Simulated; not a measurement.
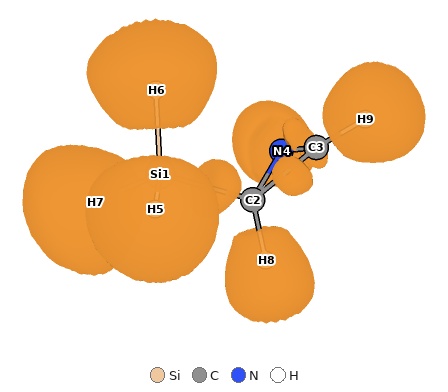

Figure. C2H5NSi (SMILES [SiH3]C1C=N1). Isosurface of the electron localisation function at 0.85 (orange), seen at an oblique angle. Core shells and regions of very low density are left out.

Geometry: PBE0-D4/def2-TZVP.

These are results of an electronic-structure code, RKS PBE0-D4/def2-TZVPP, not measurements.

```xyz
9

Si   -0.4933    0.9050   -0.7529
C     0.3264   -0.6450   -0.1065
C     0.4429   -0.9606    1.3073
N     1.5161   -0.4954    0.8925
H    -1.8340    0.5732   -1.3088
H    -0.6479    1.8713    0.3657
H     0.3199    1.5211   -1.8344
H     0.4473   -1.4747   -0.8043
H     0.0112   -1.3412    2.2245
```

Question: What do the ELF domains correspond to?

Answer: The surface consists of one region between bonded C–C atoms (shared pairs), one region between bonded C–N atoms (shared pairs), one region between bonded C–Si atoms (shared pairs), five regions around hydrogen nuclei and one lobe on N, pointing away from the bonds (lone pairs).

Values along some short contacts:
C–N (1.24 Å): the ELF peaks at about 0.85 between the atoms (a multiple bond). C–C (1.45 Å): the ELF peaks at about 0.85 between the atoms, as expected for a covalent bond.

The PBE0-D4/def2-TZVPP single point behind this (9 atoms in its input) took 2.3 s on 2 threads of Arm Neoverse V2. Launch command: `dft run in.yaml --threads 2 --pin off --events-out ev --progress --plain --max-ram 4352MiB`. The host was shared, so the time is rough. The program was a development build.
